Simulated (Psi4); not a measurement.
# CH4MgO (MgMe(OH)): SCAN/aug-cc-pVTZ (density fitting, sweep point 9)

Aim: the energy change on altering one bond length of CH4MgO (MgMe(OH)) at SCAN/aug-cc-pVTZ (density fitting, sweep point 9), from 2 runs. The job is set up through a Python script.

The calculation is run with Psi4 1.11.

## 1. The structure to begin with

The species is CH4MgO (7 atoms), meant as a singlet with charge 0. As SMILES, `[CH3][Mg][OH]`. Geometry: a GFN2-xTB relaxation, a rough one for these elements and not checked as a minimum.

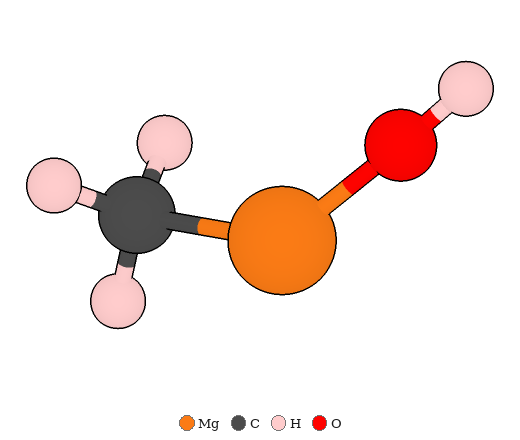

Viewed from a chosen angle; magnesium orange, carbon dark grey, hydrogen pink, oxygen red.

## 2. A single-point energy at SCAN/aug-cc-pVTZ (density fitting, sweep point 9)

Input file job.py:

```python
import psi4

psi4.set_memory(1600000000)
psi4.set_num_threads(1)
psi4.core.set_output_file('psi4.out', False)

geom = psi4.geometry("""
Mg    -0.631570     0.315190    -0.766610
C     -0.119410     0.091970     1.224780
H      0.955530    -0.028010     1.277280
H     -0.604080    -0.790690     1.624220
H     -0.422580     0.965470     1.789360
O      0.168850    -0.141090    -2.189090
H      0.653260    -0.412820    -2.959940
symmetry c1
""")

options = {'basis': 'aug-cc-pVTZ', 'puream': True, 'scf_type': 'df', 'dft_radial_points': 99, 'dft_spherical_points': 590}
psi4.set_options(options)

E, wfn = psi4.energy('scan', molecule=geom, return_wfn=True)
print(f'total energy {E:.8f} hartree = {E * 27.211386:.5f} eV')
for k, v in sorted(psi4.core.scalar_variables().items()):
    print(f'{k:45s} {v:18.10f}')
```

Command:

```bash
$ python job.py
```

psi4.out:

```text
[...]
  Running in c1 symmetry.
[...]
  Nuclear repulsion =   83.942061184554177
[...]
  Multiplicity = 1
[...]
  Nalpha       = 15
  Nbeta        = 15
[...]
    Number of basis functions: 234
[...]
   @DF-RKS iter   1:  -315.03377538994766   -1.36415e-01   5.84580e-03 DIIS/ADIIS
[...]
   @DF-RKS iter   9:  -315.84476668849112   -3.45442e-07   5.16014e-07 DIIS
[...]
    Orbital Energies [Eh]
    ---------------------
    Doubly Occupied:
       1A    -46.561907     2A    -18.878152     3A     -9.980873
       4A     -3.023780     5A     -1.756728     6A     -1.755692
       7A     -1.748224     8A     -0.877569     9A     -0.612801
      10A     -0.412342    11A     -0.341982    12A     -0.340945
      13A     -0.239541    14A     -0.239274    15A     -0.214461
[...]
  @DF-RKS Final Energy:  -315.84476668849112
   => Energetics <=
    Nuclear Repulsion Energy =             83.9420611845541771
    One-Electron Energy =                -604.9658032454083241
    Two-Electron Energy =                 237.2494702108623983
    DFT Exchange-Correlation Energy =     -32.0704948384993926
    Empirical Dispersion Energy =           0.0000000000000000
    VV10 Nonlocal Energy =                  0.0000000000000000
    Total Energy =                       -315.8447666884911200
[...]
 Multipole Moments:
 ------------------------------------------------------------------------------------
     Multipole            Electronic (a.u.)      Nuclear  (a.u.)        Total (a.u.)
 ------------------------------------------------------------------------------------
 L = 1.  Multiply by 2.5417464519 to convert [e a0] to [Debye]
 Dipole X            :         -2.3026557            1.4321060           -0.8705497
 Dipole Y            :          1.1144775           -0.6586856            0.4557919
 Dipole Z            :         -4.3686865            4.0882270           -0.2804595
 Magnitude           :                                                    1.0218907
[...]
```

On the terminal:

```text
total energy -315.84476669 hartree = -8594.57386 eV
CURRENT ENERGY                                   -315.8447666885
CURRENT REFERENCE ENERGY                         -315.8447666885
DD SOLVATION ENERGY                                 0.0000000000
DFT FUNCTIONAL TOTAL ENERGY                      -315.8447666885
DFT TOTAL ENERGY                                 -315.8447666885
DFT VV10 ENERGY                                     0.0000000000
DFT XC ENERGY                                     -32.0704948385
GRID ELECTRONS ALPHA                               14.9999995614
GRID ELECTRONS BETA                                14.9999995614
GRID ELECTRONS TOTAL                               29.9999991228
NUCLEAR REPULSION ENERGY                           83.9420611846
ONE-ELECTRON ENERGY                              -604.9658032454
PCM POLARIZATION ENERGY                             0.0000000000
PE ENERGY                                           0.0000000000
SCF ITERATION ENERGY                             -315.8447666885
SCF ITERATIONS                                      9.0000000000
SCF TOTAL ENERGY                                 -315.8447666885
TWO-ELECTRON ENERGY                               237.2494702109
XC GRID RADIAL POINTS                              99.0000000000
XC GRID SPHERICAL POINTS                          590.0000000000
XC GRID TOTAL POINTS                           394168.0000000000
```

It took 2.6 min on 1 thread of Intel Xeon Platinum 8375C at 2.90GHz (Ice Lake), shared host; peak memory 1.4 GiB.

## 3. The distorted shape

Input file ch4mgo.py:

```python
import psi4

psi4.set_memory('1600 MB')
psi4.set_num_threads(1)
psi4.core.set_output_file('output.dat', False)

molecule = psi4.geometry("""
Mg    -0.243855     1.021281    -1.086145
C      0.268305     0.798061     0.905245
H      1.343245     0.678081     0.957745
H     -0.604080    -0.790690     1.624220
H     -0.034865     1.671561     1.469825
O      0.556565     0.565001    -2.508625
H      1.040975     0.293271    -3.279475
symmetry c1
""")

psi4.set_options({
    'puream': True,
    'scf_type': 'df',
    'dft_radial_points': 99,
    'dft_spherical_points': 590,
})

E, wfn = psi4.energy('scan/aug-cc-pVTZ', molecule=molecule, return_wfn=True)
print('E =', round(E, 9))
for k, v in sorted(psi4.core.scalar_variables().items()):
    print(f'{k:45s} {v:18.10f}')
```

Command:

```bash
$ python ch4mgo.py
```

output.dat:

```text
[...]
  Running in c1 symmetry.
[...]
  Nuclear repulsion =   81.842250026818860
[...]
  Multiplicity = 1
[...]
  Nalpha       = 15
  Nbeta        = 15
[...]
    Number of basis functions: 234
[...]
   @DF-RKS iter   1:  -314.68267038740458    6.45760e-02   6.14892e-03 ADIIS/DIIS
[...]
   @DF-RKS iter  10:  -315.72477786501537   -1.83589e-07   5.68500e-07 DIIS
[...]
    Orbital Energies [Eh]
    ---------------------
    Doubly Occupied:
       1A    -46.575048     2A    -18.884042     3A    -10.042743
       4A     -3.036404     5A     -1.769263     6A     -1.768328
       7A     -1.760712     8A     -0.883315     9A     -0.601798
      10A     -0.418457    11A     -0.360436    12A     -0.267343
      13A     -0.245541    14A     -0.244361    15A     -0.220447
[...]
  @DF-RKS Final Energy:  -315.72477786501537
   => Energetics <=
    Nuclear Repulsion Energy =             81.8422500268188600
    One-Electron Energy =                -600.4477616919900811
    Two-Electron Energy =                 234.7787595838115067
    DFT Exchange-Correlation Energy =     -31.8980257836556902
    Empirical Dispersion Energy =           0.0000000000000000
    VV10 Nonlocal Energy =                  0.0000000000000000
    Total Energy =                       -315.7247778650153691
[...]
 Multipole Moments:
 ------------------------------------------------------------------------------------
     Multipole            Electronic (a.u.)      Nuclear  (a.u.)        Total (a.u.)
 ------------------------------------------------------------------------------------
 L = 1.  Multiply by 2.5417464519 to convert [e a0] to [Debye]
 Dipole X            :         -1.7957013            1.0949272           -0.7007741
 Dipole Y            :          2.1603710           -1.2727420            0.8876290
 Dipole Z            :         -4.9402225            4.3661126           -0.5741099
 Magnitude           :                                                    1.2682948
[...]
```

On the terminal:

```text
E = -315.724777865
CURRENT ENERGY                                   -315.7247778650
CURRENT REFERENCE ENERGY                         -315.7247778650
DD SOLVATION ENERGY                                 0.0000000000
DFT FUNCTIONAL TOTAL ENERGY                      -315.7247778650
DFT TOTAL ENERGY                                 -315.7247778650
DFT VV10 ENERGY                                     0.0000000000
DFT XC ENERGY                                     -31.8980257837
GRID ELECTRONS ALPHA                               14.9999991029
GRID ELECTRONS BETA                                14.9999991029
GRID ELECTRONS TOTAL                               29.9999982058
NUCLEAR REPULSION ENERGY                           81.8422500268
ONE-ELECTRON ENERGY                              -600.4477616920
PCM POLARIZATION ENERGY                             0.0000000000
PE ENERGY                                           0.0000000000
SCF ITERATION ENERGY                             -315.7247778650
SCF ITERATIONS                                     10.0000000000
SCF TOTAL ENERGY                                 -315.7247778650
TWO-ELECTRON ENERGY                               234.7787595838
XC GRID RADIAL POINTS                              99.0000000000
XC GRID SPHERICAL POINTS                          590.0000000000
XC GRID TOTAL POINTS                           395395.0000000000
```

Run time: 2.9 min. Hardware: 1 thread of Intel Xeon Platinum 8375C at 2.90GHz (Ice Lake), shared host; peak memory 1.4 GiB.

## 4. Outcome

At SCAN/aug-cc-pVTZ (density fitting, sweep point 9):

| quantity | value |
| --- | --- |
| first shape: total energy | -315.84477 Eh |
| first shape: dipole moment | 2.60 D |
| first shape: HOMO energy | -5.84 eV |
| first shape: LUMO energy | -1.78 eV |
| first shape: HOMO–LUMO gap | 4.06 eV |
| distorted shape: total energy | -315.72478 Eh |
| distorted shape: dipole moment | 3.22 D |
| distorted shape: HOMO energy | -6.00 eV |
| distorted shape: LUMO energy | -2.41 eV |
| distorted shape: HOMO–LUMO gap | 3.59 eV |
| energy change with the C2–H4 bond stretched from 1.083 to 1.950 Å | 3.265 eV |

With the C2–H4 bond stretched from 1.083 to 1.950 Å the energy rises by 3.27 eV (315 kJ/mol). The first shape isn't relaxed at this level, so the change isn't measured from a minimum.
